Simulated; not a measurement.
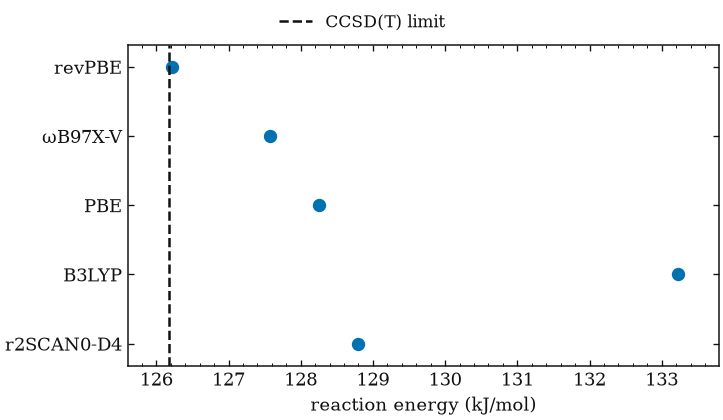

Electronic reaction energy of C₂H₁₀BNSi (CB(N)C[SiH3]) + CH₄ (C) → C₃H₁₁BSi (CB(C)C[SiH3]) + NH₃ (N) (SMILES in brackets) at several levels (functionals in def2-TZVPP unless a basis is named), isolated molecules at PBE0-D4 triple-zeta geometries, minima by their frequencies, no zero-point or thermal terms. The line is frozen-core CCSD(T) at the basis limit (MP2 extrapolated from triple and quadruple zeta, plus CCSD(T) less MP2 in a smaller set). No dispersion term is added to revPBE, PBE and B3LYP.

Q: Which level comes closest to the line (CCSD(T) limit), and which misses most?

A: Closest revPBE (126.2 kJ/mol), against 126.2 kJ/mol; farthest B3LYP (133.2 kJ/mol).

Q: Give the values.

A:
| level | kJ/mol | less CCSD(T) limit |
| --- | --- | --- |
| revPBE | 126.2 | 0.0 |
| ωB97X-V | 127.6 | 1.4 |
| PBE | 128.2 | 2.1 |
| B3LYP | 133.2 | 7.1 |
| r2SCAN0-D4 | 128.8 | 2.6 |
| CCSD(T) limit | 126.2 | 0.0 |

Caveats: one conformer of each flexible molecule.
